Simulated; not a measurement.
# Mo2C(OH)2 MXene monolayer in a perpendicular field

What dipole does a perpendicular field induce in the Mo2C(OH)2 MXene monolayer? A positive field points along +c.

Program: an electronic-structure code. Level of theory: plane-wave DFT, PBE-D3(BJ), built-in PAW. Results are calculated unless marked as measured.

## Step 1: The starting structure

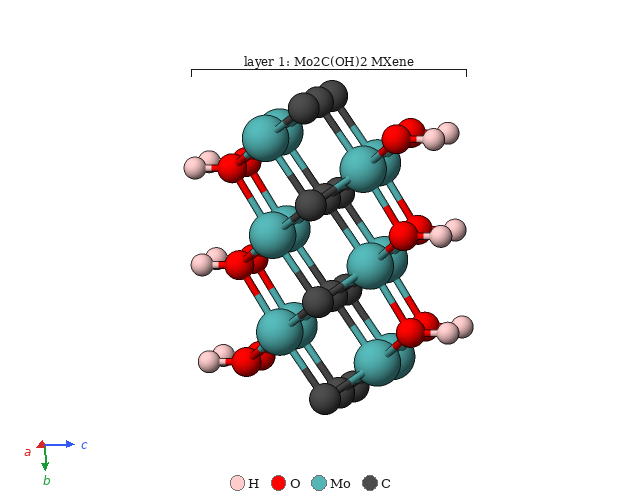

The cell as given, from the side, with the c axis across the page (hydrogen pink, oxygen red, molybdenum teal, carbon dark grey). 2×3×1 cells are drawn. Some periodic images of atoms are drawn too.

The cell holds 7 atoms: 2 H, 2 O, 2 Mo and 1 C. Cell: a = 3.025 Å, b = 3.025 Å, c = 43.979 Å, α = 90.0°, β = 90.0°, γ = 120.0°. Vacuum lies along c.

## Step 2: Relaxing the slab

The starting cell is a guess, so the in-plane lattice and the atoms are relaxed first, with the slab cut off from its images along the normal.

input.yaml reads:

```yaml
crystal:
  lattice:
    - [3.024736, 0.0, 0.0]
    - [-1.512368, 2.6194982157, 0.0]
    - [0.0, 0.0, 43.9790393164]
  atoms:
    - { symbol: H, position: [0.3333333333, 0.6666666667, 0.4263394629] }
    - { symbol: O, position: [0.3333333333, 0.6666666667, 0.4486228055] }
    - { symbol: Mo, position: [0.6666666667, 0.3333333333, 0.4728625214] }
    - { symbol: C, position: [0.0, 0.0, 0.5] }
    - { symbol: Mo, position: [0.3333333333, 0.6666666667, 0.5271374786] }
    - { symbol: O, position: [0.6666666667, 0.3333333333, 0.5513771945] }
    - { symbol: H, position: [0.6666666667, 0.3333333333, 0.5736605371] }
  periodic: [true, true, false]
kpoints:
  mp_grid: { grid: [12, 12, 1] }
hamiltonian:
  xc: pbe
  dispersion: d3bj
scf:
  occupations: { method: fermi_dirac, width: 0.05 }
  convergence: { dr2_threshold: 1.0e-09 }
relax:
  f_tol: 0.004
  max_steps: 90
  cell: {}
output:
  write_potential: true
  write_density: true
  volumetric_format: npy
```

On the command line:

```sh
dft run input.yaml --threads 2 --pin off --max-ram 3072MiB --backend cpu --events-out ev --progress --plain --runs-dir out
```

Numbers of over 12 decimals in the logs are rounded to 6 here.

What it wrote:

```text
Warning: relax.cell: scf.convergence.dr2_threshold = 1e-9 eV is looser than the 2.57771121063e-10 eV advised for a relaxation that steers and ends on the stress (1e-10 eV for each atom of the cell: 7, times the square of relax.cell.stress_2d_tol = 0.05 N/m over 16.5 Å (the atoms' height at the walk's start and 5 Å past either face), 3.034e-2 GPa, over a crystal's default 0.05). What an SCF threshold leaves in a stress goes as its square root, and in the free energy as the threshold itself, and one threshold admits the most on a small cell: [figures from the program's tests cut] Set scf.convergence.dr2_threshold to 2.57771121063e-10 eV or tighter. [rest of the remark cut]
Engine: dft, x86_64-unknown-linux-gnu
Pseudopotentials: kind: paw
Pseudopotential: H, paw, valence charge 1, recommended cutoff 420 eV (normal), H.paw
Pseudopotential: O, paw, valence charge 6, recommended cutoff 420 eV (normal), O.paw
Pseudopotential: Mo, paw, valence charge 14, recommended cutoff 420 eV (normal), Mo.paw
Pseudopotential: C, paw, valence charge 4, recommended cutoff 420 eV (normal), C.paw
Functional definition: PBE
  parameter kappa = 0.804
  parameter beta = 0.066725
  exchange = pbe_x(kappa = kappa, mu = beta*pi^2/3)
  correlation = pbe_c(beta = beta)
Crystal: 7 atoms, lattice volume = 348.459 Å³
Basis set: ecut = 420 eV, 6687 PW (Γ), exchange–correlation on 48×48×600 points (8 copies of the dense FFT grid, shifted against one another)
Bands: 30, of which v1, the nominal top of the filled ones, is band 23 counted from 1 (22 counted from 0)
Symmetry: 12 space group operations
Space group: P-3m1 (ITA 164), of the structure as read, at distance tolerance 7.0e-5 Å
k-points: 19 of 144
Non-local potential: H, projectors of the file, l = 0: 2, l = 1: 1
Non-local potential: O, projectors of the file, l = 0: 2, l = 1: 2, l = 2: 1
Non-local potential: Mo, projectors of the file, l = 0: 3, l = 1: 2, l = 2: 2, l = 3: 1
Non-local potential: C, projectors of the file, l = 0: 2, l = 1: 2, l = 2: 1
PAW form: soft (Blöchl's): semilocal exchange-correlation on the pseudo side does not see the compensation charge
PAW one-centre angular grid: H, 110 points (default); XC on 64 Gauss nodes
PAW one-centre angular grid: O, 110 points (default); XC on 64 Gauss nodes
PAW one-centre angular grid: Mo, 590 points (default); XC on 64 Gauss nodes
PAW one-centre angular grid: C, 110 points (default); XC on 64 Gauss nodes
Initial density: superposition of atomic densities (neutral atoms: chi_scale 0, normalization atom), corrected by the library's trained network
Initial wavefunctions: pseudopotential atomic-orbital guess
Functional: x = pbe(κ = 0.804, μ = 0.219515), c = pbe(β = 0.066725)
SCF iter   1: F=—  HF=-11328.174635 eV  |F-HF|=—  |Δ(HF+E_count)|=         —  Δρ=4.97e-3  dr2=7.03e-1  ethr=1.77e-3  ⟨swp⟩=13.3  Hψ=4272  notcnv=0
preconditioner: auto → LDOS  [metal: Δε(μ)=0.032 eV  Ē_g=10.758 eV  σ=0.050 eV  W_gap=0.16  n_scr=26 (ndim 8)  ℏωp=10.9 eV  f_vac=0.791  D(μ)=6.52/eV (n_scr^D=24)  β→1.0]
SCF iter   2: F=—  HF=-11328.132391 eV  |F-HF|=—  |Δ(HF+E_count)|=   4.22e-2  Δρ=2.17e-3  dr2=1.92e-1  ethr=1.53e-3  ⟨swp⟩=2.8  Hψ=859  notcnv=0  defer=2
SCF iter   3: F=—  HF=-11328.119439 eV  |F-HF|=—  |Δ(HF+E_count)|=   1.30e-2  Δρ=1.70e-3  dr2=3.15e-2  ethr=4.16e-4  ⟨swp⟩=3.7  Hψ=831  notcnv=0  defer=2
SCF iter   4: F=—  HF=-11328.117233 eV  |F-HF|=—  |Δ(HF+E_count)|=   2.21e-3  Δρ=4.42e-4  dr2=1.13e-3  ethr=6.84e-5  ⟨swp⟩=3.4  Hψ=1007  notcnv=0  defer=2
SCF iter   5: F=—  HF=-11328.117390 eV  |F-HF|=—  |Δ(HF+E_count)|=   1.56e-4  Δρ=1.06e-4  dr2=5.74e-5  ethr=2.46e-6  ⟨swp⟩=3.3  Hψ=1288  notcnv=0  defer=2
SCF iter   6: F=—  HF=-11328.117487 eV  |F-HF|=—  |Δ(HF+E_count)|=   9.71e-5  Δρ=5.63e-5  dr2=1.87e-5  ethr=1.25e-7  ⟨swp⟩=3.6  Hψ=1291  notcnv=0  defer=2
SCF iter   7: F=—  HF=-11328.117499 eV  |F-HF|=—  |Δ(HF+E_count)|=   1.22e-5  Δρ=3.56e-5  dr2=4.71e-6  ethr=4.06e-8  ⟨swp⟩=3.2  Hψ=1122  notcnv=0  defer=2
SCF iter   8: F=—  HF=-11328.117495 eV  |F-HF|=—  |Δ(HF+E_count)|=   4.40e-6  Δρ=1.41e-5  dr2=2.31e-6  ethr=1.02e-8  ⟨swp⟩=3.0  Hψ=1014  notcnv=0  defer=2
SCF iter   9: F=—  HF=-11328.117467 eV  |F-HF|=—  |Δ(HF+E_count)|=   2.74e-5  Δρ=4.31e-6  dr2=1.15e-7  ethr=5.02e-9  ⟨swp⟩=3.1  Hψ=937  notcnv=0  defer=2
SCF iter  10: F=—  HF=-11328.117467 eV  |F-HF|=—  |Δ(HF+E_count)|=   5.04e-8  Δρ=1.40e-6  dr2=8.52e-9  ethr=2.51e-10  ⟨swp⟩=3.7  Hψ=1294  notcnv=0  defer=2
SCF iter  11: F=-11328.117467 eV  HF=-11328.117467 eV  |F-HF|=1.50e-9  |Δ(HF+E_count)|=   2.71e-8  Δρ=4.58e-7  dr2=4.79e-10  ethr=2.17e-12  ⟨swp⟩=10.9  Hψ=5419  notcnv=0
SCF 1 converged in 11 iterations: F = -11328.117467 eV  dr2 = 4.79e-10
  greatest PAW one-centre occupation: 0.998 electrons in one spin orbital (limit 2), on the Mo atom at site 4 (counted from 0), in its partial waves of l = 0
relax step   1: F+E_penalty+E_count = -11328.11746724 eV  Δ(F+E_penalty+E_count) = +0.000e0 eV  max|allowed force component| = 4.021e0 eV/Å  Δτ_max = 0.0000 Å  P = +18.746 N/m  Ω = 348.459 Å³  fix = [c, alpha, beta]  reactions: c +0.000 N/m  (11 SCF iters, accepted)
Crystal: 7 atoms, lattice volume = 354.208 Å³
Basis set: ecut = 420 eV, 6867 PW (Γ), exchange–correlation on 48×48×600 points (8 copies of the dense FFT grid, shifted against one another)
Initial density: handed on by an earlier stage of this run
Initial wavefunctions: those handed on with the density
SCF iter   1: F=—  HF=-11329.546221 eV  |F-HF|=—  |Δ(HF+E_count)|=         —  Δρ=2.05e-2  dr2=1.72e0  ethr=3.10e-3  ⟨swp⟩=14.3  Hψ=3361  notcnv=0
preconditioner: auto → LDOS  [metal: Δε(μ)=0.061 eV  Ē_g=8.179 eV  σ=0.050 eV  W_gap=0.29  n_scr=26 (ndim 8)  ℏωp=10.1 eV  f_vac=0.774  D(μ)=5.62/eV (n_scr^D=22)  β→1.0]
SCF iter   2: F=—  HF=-11329.361345 eV  |F-HF|=—  |Δ(HF+E_count)|=   1.85e-1  Δρ=5.86e-3  dr2=1.63e-1  ethr=3.10e-3  ⟨swp⟩=3.5  Hψ=1335  notcnv=0  defer=4
SCF iter   3: F=—  HF=-11329.334744 eV  |F-HF|=—  |Δ(HF+E_count)|=   2.66e-2  Δρ=1.59e-3  dr2=1.30e-2  ethr=3.55e-4  ⟨swp⟩=3.0  Hψ=1148  notcnv=0  defer=4
SCF iter   4: F=—  HF=-11329.332626 eV  |F-HF|=—  |Δ(HF+E_count)|=   2.12e-3  Δρ=8.08e-4  dr2=4.77e-3  ethr=2.83e-5  ⟨swp⟩=3.1  Hψ=1289  notcnv=0  defer=4
SCF iter   5: F=—  HF=-11329.332264 eV  |F-HF|=—  |Δ(HF+E_count)|=   3.62e-4  Δρ=2.77e-4  dr2=4.41e-4  ethr=1.04e-5  ⟨swp⟩=3.1  Hψ=1112  notcnv=0  defer=4
SCF iter   6: F=—  HF=-11329.332229 eV  |F-HF|=—  |Δ(HF+E_count)|=   3.49e-5  Δρ=5.87e-5  dr2=6.11e-5  ethr=9.58e-7  ⟨swp⟩=3.7  Hψ=1325  notcnv=0  defer=4
[...]
relax step   4: F+E_penalty+E_count = -11329.63506729 eV  Δ(F+E_penalty+E_count) = -2.867e-2 eV  max|allowed force component| = 7.587e-1 eV/Å  Δτ_max = 0.1952 Å  P = +0.725 N/m  Ω = 324.240 Å³  energy of the carried Pulay correction = +1.715e-2 eV  fix = [c, alpha, beta]  reactions: c +0.000 N/m  (10 SCF iters, accepted)
relax step   5: F+E_penalty+E_count = -11329.67425841 eV  Δ(F+E_penalty+E_count) = -3.919e-2 eV  max|allowed force component| = 1.926e-1 eV/Å  Δτ_max = 0.0935 Å  P = -1.100 N/m  Ω = 333.236 Å³  energy of the carried Pulay correction = +1.064e-2 eV  fix = [c, alpha, beta]  reactions: c -0.000 N/m  (11 SCF iters, accepted)
relax step   6: F+E_penalty+E_count = -11329.68776561 eV  Δ(F+E_penalty+E_count) = -1.351e-2 eV  max|allowed force component| = 2.193e-1 eV/Å  Δτ_max = 0.0333 Å  P = -0.460 N/m  Ω = 327.763 Å³  energy of the carried Pulay correction = +1.458e-2 eV  fix = [c, alpha, beta]  reactions: c -0.000 N/m  (9 SCF iters, accepted)
relax step   7: F+E_penalty+E_count = -11329.68997415 eV  Δ(F+E_penalty+E_count) = -2.209e-3 eV  max|allowed force component| = 5.912e-2 eV/Å  Δτ_max = 0.0061 Å  P = +0.190 N/m  Ω = 326.518 Å³  energy of the carried Pulay correction = +1.548e-2 eV  fix = [c, alpha, beta]  reactions: c +0.000 N/m  (9 SCF iters, accepted)
relax step   8: F+E_penalty+E_count = -11329.68979593 eV  Δ(F+E_penalty+E_count) = +1.782e-4 eV  max|allowed force component| = 1.749e-3 eV/Å  Δτ_max = 0.0010 Å  P = -0.015 N/m  Ω = 326.944 Å³  energy of the carried Pulay correction = +1.517e-2 eV  fix = [c, alpha, beta]  reactions: c -0.000 N/m  (8 SCF iters, accepted)
relax step   9: F+E_penalty+E_count = -11329.67868910 eV  Δ(F+E_penalty+E_count) = +1.111e-2 eV  max|allowed force component| = 4.454e-3 eV/Å  Δτ_max = 0.0000 Å  P = -0.281 N/m  Ω = 326.944 Å³  fix = [c, alpha, beta]  reactions: c -0.000 N/m  stress off target by 2.81e-1 N/m on what of the cell is left free  SCF on the basis re-selected at this cell (its energy is not comparable with the rows above)  (6 SCF iters)
relax step  10: F+E_penalty+E_count = -11329.67942856 eV  Δ(F+E_penalty+E_count) = -7.395e-4 eV  max|allowed force component| = 6.600e-3 eV/Å  Δτ_max = 0.0028 Å  P = -0.014 N/m  Ω = 326.168 Å³  energy of the carried Pulay correction = +5.772e-4 eV  fix = [c, alpha, beta]  reactions: c -0.000 N/m  (7 SCF iters, accepted)
relax step  11: F+E_penalty+E_count = -11329.67945536 eV  Δ(F+E_penalty+E_count) = -2.680e-5 eV  max|allowed force component| = 1.887e-4 eV/Å  Δτ_max = 0.0004 Å  P = -0.001 N/m  Ω = 326.135 Å³  energy of the carried Pulay correction = +6.009e-4 eV  fix = [c, alpha, beta]  reactions: c -0.000 N/m  (6 SCF iters, accepted)
iter 1 solved again at ethr=7.20e-8 eV; its pass at ethr=3.10e-3 eV (dr2=3.31e-5 eV) is discarded
SCF iter   1: F=—  HF=-11329.678973 eV  |F-HF|=—  |Δ(HF+E_count)|=         —  Δρ=8.95e-6  dr2=3.92e-8  ethr=7.20e-8  ⟨swp⟩=7.2  Hψ=7181  notcnv=0
preconditioner: auto → LDOS  [metal: Δε(μ)=0.043 eV  Ē_g=9.986 eV  σ=0.050 eV  W_gap=0.21  n_scr=26 (ndim 8)  ℏωp=11.3 eV  f_vac=0.781  D(μ)=3.49/eV (n_scr^D=18)  β→1.0]
SCF iter   2: F=—  HF=-11329.678874 eV  |F-HF|=—  |Δ(HF+E_count)|=   9.94e-5  Δρ=2.44e-6  dr2=1.31e-8  ethr=8.51e-11  ⟨swp⟩=4.7  Hψ=1868  notcnv=0
SCF iter   3: F=—  HF=-11329.678874 eV  |F-HF|=—  |Δ(HF+E_count)|=   3.98e-9  Δρ=6.35e-7  dr2=1.75e-9  ethr=2.86e-11  ⟨swp⟩=3.6  Hψ=1246  notcnv=0
SCF iter   4: F=-11329.678874 eV  HF=-11329.678874 eV  |F-HF|=2.91e-11  |Δ(HF+E_count)|=   3.49e-9  Δρ=1.06e-7  dr2=1.05e-10  ethr=2.17e-12  ⟨swp⟩=17.7  Hψ=5074  notcnv=0
SCF 12 converged in 4 iterations: F = -11329.678874 eV  dr2 = 1.05e-10
relax step  12: F+E_penalty+E_count = -11329.67887376 eV  Δ(F+E_penalty+E_count) = +5.816e-4 eV  max|allowed force component| = 3.085e-4 eV/Å  Δτ_max = 0.0000 Å  P = -0.010 N/m  Ω = 326.135 Å³  fix = [c, alpha, beta]  reactions: c -0.000 N/m  stress off target by 9.67e-3 N/m on what of the cell is left free  SCF on the basis re-selected at this cell (its energy is not comparable with the rows above)  (4 SCF iters)
basis re-selected at this cell: Δ(F+E_penalty+E_count) = +5.816e-4 eV, ΔP = -0.009 N/m vs the last step (what re-selecting the basis moved, of the pressure what is left beyond the Pulay correction that the steps carried, after the strain that the cell walked since its last selection, with what the two solves' SCF thresholds leave and, on support functions, any second-order correction that the steps lacked; it is no m [...]
WARN: The input density's exchange-correlation potential varies sharply where the density is thin. Do not read a vacuum level from v_tot or v_xc, or from such a field of the output density. On a cell that repeats whose density bears no net charge and no dipole along the vacuum's axis use v_es (v_loc + v_h of the components); under efield.dipole_correction with no amplitude use v_es + v_field, which holds any external [...]
SCF converged after 4 iterations
Free energy (F): -11329.678874 eV
Harris-Foulkes:  -11329.678874 eV  (|F-HF|=2.91e-11)
Internal energy: -11329.650498 eV  (E = F + TS)
E sigma→0 (E₀):  -11329.664686 eV
Entropy (-TS):   -0.028376 eV (-4.054 meV/atom)
Fermi energy:    -2.151706 eV
--- Per-component energies (eV) ---
  E_band       = -1022.278939
  E_kinetic    = 1353.683689
  E_local      = -228750.336270  (includes V_loc(G=0)·N_el)
  E_nonlocal   = 412.939398
  E_hartree    = 113528.770193
  E_xc         = -580.088201
  E_vxc        = -728.588161  (∫ρ·V_xc dr)
  E_paw        = -6819.427693  (= ΣΔE_a)
  E_vpaw       = -367.524358  (= ΣTr[D̂ρ^β])
  E_aug_tail   = 0.002643  (compensation charges beyond the density's cutoff)
  E_ewald      = 109526.247741
  E_disp       = -1.441999  (pairwise vdW)
  E_smearing   = -0.028376  (= −TS)
  E_closure    = -0.000000  (closes the sum)
  Σ components = -11329.678874   (vs F -11329.678874, Δ=0.00e0)
--- Forces (eV/Å), atoms counted from 1 ---
  atom   1  H      0.00000000     0.00000000    -0.00017483
  atom   2  O      0.00000000     0.00000000     0.00030852
  atom   3  Mo    -0.00000000     0.00000000    -0.00011969
  atom   4  C      0.00000000     0.00000000     0.00000000
  atom   5  Mo     0.00000000    -0.00000000     0.00011969
  atom   6  O      0.00000000    -0.00000000    -0.00030852
  atom   7  H     -0.00000000    -0.00000000     0.00017483
  max |Σ_I F_I| component: 9.25e-18 eV/Å
--- 2D stress c σ (N/m, compression-positive) ---
       -0.009673       0.000000      -0.000000
        0.000000      -0.009673      -0.000000
       -0.000000      -0.000000      -0.000000
  P = ½ c Tr σ = -0.0097 N/m
--- Band table (eV; the first three rows and the last of 19) ---
  k-point 0: bands = [... 19 lower, -5.3194, -5.3194, -3.7501, -3.7501, -2.0835, -2.0763, -2.0494, -2.0494, ... 3 higher]
  k-point 1: bands = [... 19 lower, -5.4816, -5.1679, -3.9109, -3.5740, -2.3201, -2.1198, -1.9827, -1.8542, ... 3 higher]
  k-point 2: bands = [... 19 lower, -5.7579, -5.1412, -4.0387, -3.1121, -2.5443, -2.1836, -1.7881, -1.3540, ... 3 higher]
  k-point 18: bands = [... 19 lower, -7.5839, -3.1457, -2.4035, -2.4035, -1.8088, -1.3031, -1.3031, 1.1155, ... 3 higher]
  the weakly bound empty levels are not read free of the cell's end (no_gap_told)
--- Relaxed structure (10 steps of the walk, 10 accepted, 2 SCFs on fresh bases) ---
  F+E_penalty+E_count = -11329.67887376 eV   max|allowed force component| = 3.085e-4 eV/Å   (the final SCF, on the basis selected at the relaxed cell)
  cell:  # Å, volume = 326.1354 Å³
    - [2.926246, 0.0, 0]
    - [-1.463123, 2.534203, 0]
    - [0, 0, 43.9790393164]
  atoms:
    - { symbol: H, position: [0.333333, 0.666667, 0.415366] }
    - { symbol: O, position: [0.333333, 0.666667, 0.437631] }
    - { symbol: Mo, position: [0.666667, 0.333333, 0.470575] }
    - { symbol: C, position: [0, 0, 0.5] }
    - { symbol: Mo, position: [0.333333, 0.666667, 0.529425] }
    - { symbol: O, position: [0.666667, 0.333333, 0.562369] }
    - { symbol: H, position: [0.666667, 0.333333, 0.584634] }
```

It took 62 s on 2 threads of Intel Xeon Platinum 8375C at 2.90GHz (Ice Lake), shared host; peak memory 0.78 GiB.

This run has no spin polarisation, although Mo can carry a moment.

Step by step:

```csv
step,energy less that of the first step (eV),largest force component (eV/Å),volume (Å³)
1,0.0000,4.0209,348.46
2,-1.2147,1.4331,354.21
3,-1.4889,0.5496,343.42
4,-1.5176,0.7587,324.24
5,-1.5568,0.1926,333.24
6,-1.5703,0.2193,327.76
7,-1.5725,0.0591,326.52
8,-1.5723,0.0017,326.94
9*,-1.5612,0.0045,326.94
10,-1.5620,0.0066,326.17
11,-1.5620,0.0002,326.14
12*,-1.5614,0.0003,326.14
```

Relaxation steps marked * repeat the geometry before them on a plane-wave basis chosen anew for their cell, so energy and pressure can jump there.

Forces are held to the 12 operations that the run works with; a distortion that breaks them can't arise in this run.

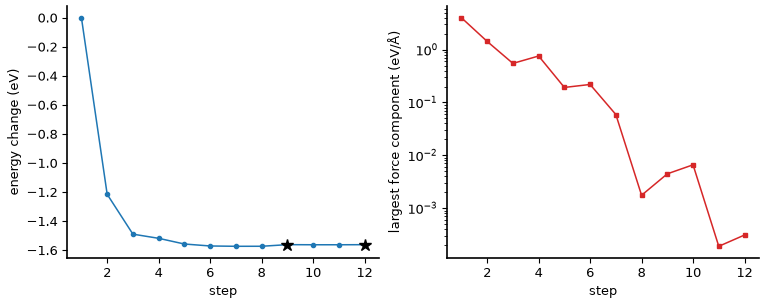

Energy and largest force along the relaxation. Stars mark steps on a basis chosen anew.

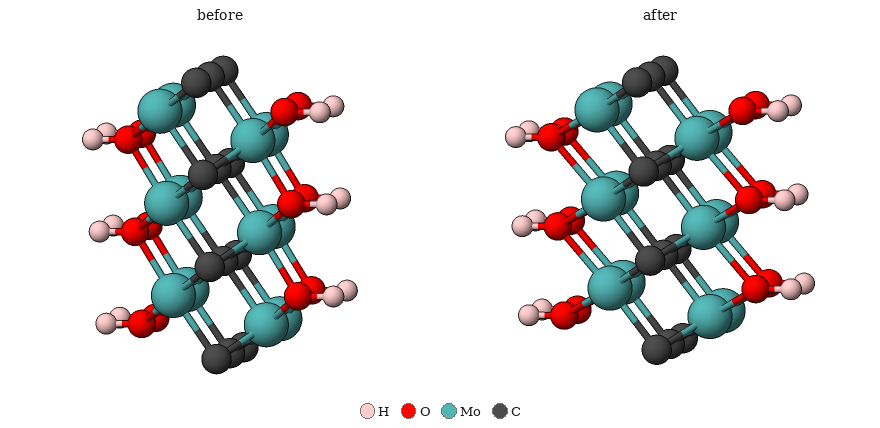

Before and after, at one scale.

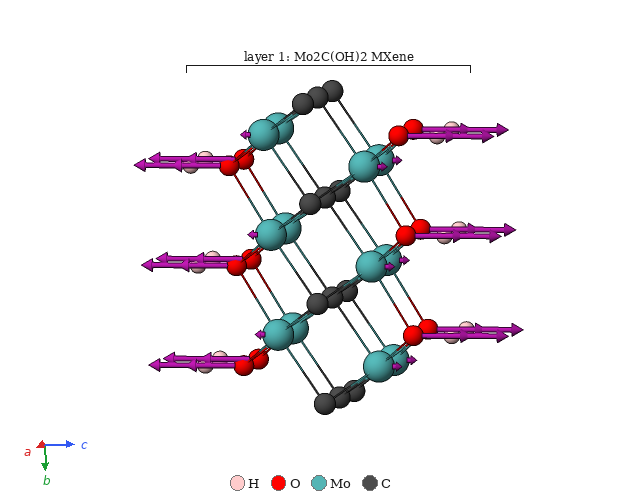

Displacements in the relaxation, exaggerated, measured against the changing cell; the longest in the cell stands for 0.48 Å. 2×3×1 cells are drawn. Some periodic images of atoms are drawn too.

```csv
cell as run,before,after,change
a (Å),3.025,2.926,-3.3 %
b (Å),3.025,2.926,-3.3 %
```

The atoms that moved most (Å, along periodic axes as changes of fractional coordinates times the final cell, across vacuum about the mean position):

```csv
atom,dx,dy,dz,length
O6,0.000,0.000,0.483,0.483
O2,0.000,0.000,-0.483,0.483
H1,0.000,0.000,-0.483,0.483
H7,0.000,0.000,0.483,0.483
Mo5,0.000,0.000,0.101,0.101
Mo3,0.000,0.000,-0.101,0.101
```

This step gave:

```yaml
energy_at_zero_smearing: -11329.6647 eV
```

The lattice constant a goes from 3.025 to 2.926 Å.

(Continued in part 2 of 2.)

[Logs are printed without paths, hosts, clocks, repeated set-up lines and the standing remarks that a program may print on its own settings, such as how far it seeks lower states.]

[Hosts, paths, dates, database ids (printed as entryN), source tags and the programs' standing remarks are cut or masked in the printed files.]

[Maps of the electrostatic potential energy from the program leave out the sawtooth potential of an applied field or a dipole correction, so their vacuum need not be flat; planar profiles and work functions include it.]
